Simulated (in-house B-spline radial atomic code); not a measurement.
Method: scalar-relativistic (spin-free one-electron X2C) revTPSS, spin-polarised, spherical fractional occupations, Fermi nucleus, basis-set limit; computed with an in-house B-spline radial code. The occupation of the 6d shell is varied from Ac⁺ ([Rn] 7s2) to Ac ([Rn] 6d1 7s2 (high spin)), with spherical fractional occupations. Wanted, and plotted below: the total energy less the straight line between the end points.

The curve is convex (below the straight line), with the largest deviation among the points computed, −0.71 eV, at 0.5. The end points differ by 5.16 eV, the energy to take the electron out. Convexity is the mark of the delocalisation error, which puts fractional charges too low; for p, d and f shells the spherical spreading of the fraction adds to it.

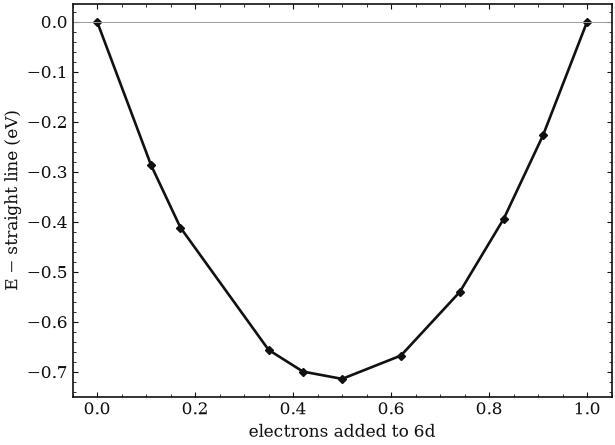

Cost: 11 timed runs behind this needed 0.36 to 0.45 s of wall time each (median 0.38 s), on one thread (processor not recorded).
